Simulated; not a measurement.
**Single-point calculation of SnSe**

System: SnSe (Pm-3m, 2 atoms in the cell).
Method: DFT, r2SCAN, plane waves, PAW, no spin polarisation.

The structure was built on a prototype by a generator. The geometry comes from this level: r2SCAN.

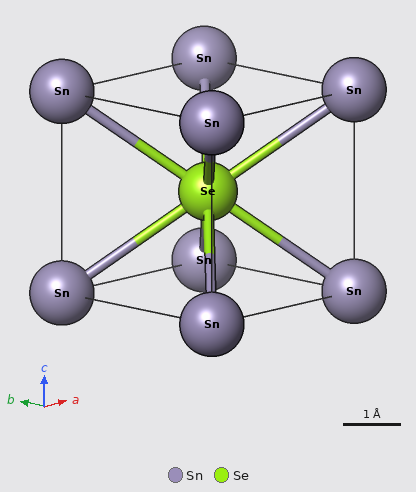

*The input geometry (ball-and-stick view of the cell of the calculation, seen at an oblique angle).*

Near neighbours in the crystal (not all of them lie inside the picture): Sn has 8 Se at 3.17 Å; Se has 8 Sn at 3.17 Å.

### Input file
```yaml
crystal:
  lattice:
    - [3.6653564507, 0.0, 0.0]
    - [0.0, 3.6653564507, 0.0]
    - [0.0, 0.0, 3.6653564507]
  atoms:
    - { symbol: Sn, position: [0.0, 0.0, 0.0] }
    - { symbol: Se, position: [0.5, 0.5, 0.5] }
kpoints:
  mp_grid: { grid: [8, 8, 8] }
  band_path:
    path:
      - [0.0, 0.0, 0.0]
      - [0.0, 0.5, 0.0]
      - [0.5, 0.5, 0.0]
      - [0.5, 0.5, 0.5]
      - [0.05, 0.5, 0.0]
    npoints: 1
hamiltonian:
  xc: r2scan
scf:
  occupations: { method: fermi_dirac, width: 0.02 }
  n_extra_bands: 4
output:
  forces: true
  stress: true
  eigenvalues: true
```

Machine: 2 threads of Intel Xeon @ 2.50GHz (Skylake/Cascade Lake), 189 GiB of memory available, shared host.

Launched with:
```bash
dft run input.yaml --threads 2 --pin off --max-ram 2211MiB --backend cpu --events-out ev --progress --plain --runs-dir out
```

### What the program printed
```
scf.n_extra_bands = 4 over 15 filled bands (N_el = 30.0): the run solves 19 bands
Engine: dft, x86_64-unknown-linux-gnu
Pseudopotentials: kind: paw
Pseudopotential: Sn, paw, valence charge 14, recommended cutoff 500 eV (meta_gga), Sn.paw
Pseudopotential: Se, paw, valence charge 16, recommended cutoff 500 eV (meta_gga), Se.paw
Functional definition: r2SCAN
  parameter k0 = 0.174
  parameter k1 = 0.065
  parameter a1 = 4.9479
  exchange = r2scan_x(k0 = k0, k1 = k1, a1 = a1)
  correlation = r2scan_c
Crystal: 2 atoms, lattice volume = 49.243 Å³
Basis set: ecut = 500 eV, 1237 PW (Γ), exchange–correlation on 108×108×108 points (64 copies of the dense FFT grid, shifted against one another)
Bands: 19, of which v1, the nominal top of the filled ones, is band 15 counted from 1 (14 counted from 0)
Symmetry: 48 space group operations
Space group: Pm-3m (ITA 221), of the structure as read, at distance tolerance 3.7e-5 Å
k-points: 35 of 512
Non-local potential: Sn, projectors of the file, l = 0: 2, l = 1: 2, l = 2: 2, l = 3: 2
Non-local potential: Se, projectors of the file, l = 0: 2, l = 1: 2, l = 2: 3, l = 3: 1
PAW form: soft (Blöchl's): semilocal exchange-correlation on the pseudo side does not see the compensation charge
PAW frozen core: Sn, regenerated for the run's functional (the file was generated under x = pbe(κ = 0.804, μ = 0.2195149727645171), c = pbe(β = 0.06672455060314922))
PAW frozen core: Se, regenerated for the run's functional (the file was generated under x = pbe(κ = 0.804, μ = 0.2195149727645171), c = pbe(β = 0.06672455060314922))
PAW one-centre angular grid: Sn, 590 points (default); XC on 249 of its mesh's 2787 points in the sphere
PAW one-centre angular grid: Se, 590 points (default); XC on 160 Gauss nodes
Initial density: superposition of atomic densities (neutral atoms: chi_scale 0, normalization atom), corrected by the library's trained network
Initial wavefunctions: pseudopotential atomic-orbital guess
Functional: x = r2scan, c = r2scan; τ floored in thin density (d = 2e-4 eV/Å³)
SCF iter   1: F=—  HF=-11516.974644 eV  |F-HF|=—  |Δ(HF+E_count)|=         —  Δρ=5.63e-3  dr2=2.73e-2  dr2_τ=2.48e-3  ethr=1.77e-3  ⟨swp⟩=6.6  Hψ=3361  notcnv=0
preconditioner: auto → Resta (q_TF=auto, 2.512 Å⁻¹)  ε∞=2.7  [insulator: Δε(μ)=0.262 eV  Ē_g=18.423 eV  σ=0.020 eV  W_gap=0.77  n_scr=18 (ndim 8)  ℏωp=23.7 eV  f_vac=0.000  D(μ)=0.92/eV (n_scr^D=6)  ε∞_Penn≈2.7]
SCF iter   2: F=—  HF=-11516.985931 eV  |F-HF|=—  |Δ(HF+E_count)|=   1.13e-2  Δρ=2.23e-3  dr2=2.93e-3  dr2_τ=1.67e-4  ethr=9.10e-5  ⟨swp⟩=3.1  Hψ=1448  notcnv=0
SCF iter   3: F=—  HF=-11516.986419 eV  |F-HF|=—  |Δ(HF+E_count)|=   4.88e-4  Δρ=8.60e-4  dr2=3.74e-4  dr2_τ=7.14e-6  ethr=9.78e-6  ⟨swp⟩=2.9  Hψ=1329  notcnv=0
SCF iter   4: F=—  HF=-11516.986622 eV  |F-HF|=—  |Δ(HF+E_count)|=   2.03e-4  Δρ=2.93e-4  dr2=2.88e-5  dr2_τ=7.15e-7  ethr=1.25e-6  ⟨swp⟩=2.0  Hψ=971  notcnv=0
SCF iter   5: F=—  HF=-11516.986653 eV  |F-HF|=—  |Δ(HF+E_count)|=   3.05e-5  Δρ=6.58e-5  dr2=1.78e-6  dr2_τ=3.71e-8  ethr=9.61e-8  ⟨swp⟩=2.8  Hψ=1018  notcnv=0
SCF iter   6: F=—  HF=-11516.986653 eV  |F-HF|=—  |Δ(HF+E_count)|=   3.56e-7  Δρ=1.93e-5  dr2=1.18e-7  dr2_τ=2.03e-9  ethr=5.92e-9  ⟨swp⟩=2.0  Hψ=1019  notcnv=0
SCF iter   7: F=-11516.986653 eV  HF=-11516.986653 eV  |F-HF|=2.21e-9  |Δ(HF+E_count)|=   1.43e-7  Δρ=4.41e-6  dr2=9.79e-9  dr2_τ=1.82e-10  ethr=3.33e-10  ⟨swp⟩=5.8  Hψ=2865  notcnv=0
SCF 1 converged in 7 iterations: F = -11516.986653 eV  dr2 = 9.79e-9
  greatest PAW one-centre occupation: 1.000 electrons in one spin orbital (limit 2), on the Se atom at site 1 (counted from 0), in its partial waves of l = 2
NSCF: frozen V_eff on 5 k-points
SCF converged after 7 iterations
Free energy (F): -11516.986653 eV
Harris-Foulkes:  -11516.986653 eV  (|F-HF|=2.21e-9)
Internal energy: -11516.985567 eV  (E = F + TS)
E sigma→0 (E₀):  -11516.986110 eV
Entropy (-TS):   -0.001086 eV (-0.543 meV/atom)
Fermi energy:    10.077687 eV
--- Per-component energies (eV) ---
  E_band       = -455.711977
  E_kinetic    = 303.346969
  E_local      = -3042.509584  (includes V_loc(G=0)·N_el)
  E_nonlocal   = -628.762624
  E_hartree    = 1630.812151
  E_xc         = -474.125145
  E_vxc        = -211.030232  (∫ρ·V_xc dr)
  E_paw        = -6079.892273  (= ΣΔE_a)
  E_vpaw       = -150.032810  (= ΣTr[D̂ρ^β])
  E_aug_tail   = -0.000215  (compensation charges beyond the density's cutoff)
  E_vtau       = 11.653152  (kinetic-family band-sum trace: ∫τ·v_τ [+ j·A + Jᵃ·Aᵃ] dr)
  E_ewald      = -3224.825396
  E_core_change = -1.029450  (= ΣΔE_core)
  E_smearing   = -0.001086  (= −TS)
  E_closure    = 0.000000  (closes the sum)
  Σ components = -11516.986653   (vs F -11516.986653, Δ=0.00e0)
--- Forces (eV/Å), atoms counted from 1 ---
  atom   1  Sn     0.00000000     0.00000000    -0.00000000
  atom   2  Se     0.00000000     0.00000000     0.00000000
  max |Σ_I F_I| component: 7.56e-31 eV/Å
--- Stress (GPa, compression-positive) ---
        0.204984       0.000000       0.000000
       -0.000000       0.204984       0.000000
        0.000000       0.000000       0.204984
  P = ⅓ Tr σ = 0.2050 GPa (2.050 kbar)
--- Band table (eV; the first three rows and the last of 35) ---
  k-point 0: bands = ["-37.9562", "-37.9562", "-37.9562", "-37.9559", "-37.9559", "-12.3211", "-12.3211", "-12.2407", "-12.2407", "-12.2407", "-4.2172", "4.3609", "8.0401", "8.0401", "8.0401", "14.9980", "14.9980", "16.5360", "16.5360"]
  k-point 1: bands = ["-37.9563", "-37.9563", "-37.9562", "-37.9559", "-37.9557", "-12.3207", "-12.3121", "-12.2438", "-12.2438", "-12.2405", "-4.0973", "3.9082", "8.1323", "8.1839", "8.1839", "14.9870", "15.1556", "16.0672", "16.0672"]
  k-point 2: bands = ["-37.9564", "-37.9564", "-37.9562", "-37.9558", "-37.9553", "-12.3197", "-12.2904", "-12.2512", "-12.2512", "-12.2398", "-3.7699", "2.8711", "8.5297", "8.5822", "8.5822", "13.5908", "14.9697", "14.9697", "15.6252"]
  k-point 34: bands = ["-37.9567", "-37.9567", "-37.9567", "-37.9542", "-37.9542", "-12.2845", "-12.2845", "-12.2845", "-12.2229", "-12.2229", "-1.9963", "5.5075", "6.9251", "6.9251", "6.9251", "9.0912", "9.0912", "9.0912", "25.1688"]
```

### Results in brief

```csv
quantity,value
outcome,converged
space group (tolerance 0.01 Å),Pm-3m (221)
electrons treated,30
free energy,−11516.9867 eV
Fermi energy,10.078 eV
band gap,none (metallic)
pressure,0.20 GPa
largest force (length of the vector),under 0.001 eV/Å
wall time,13 s (CPU time 12 s)
peak memory,0.45 GiB
```
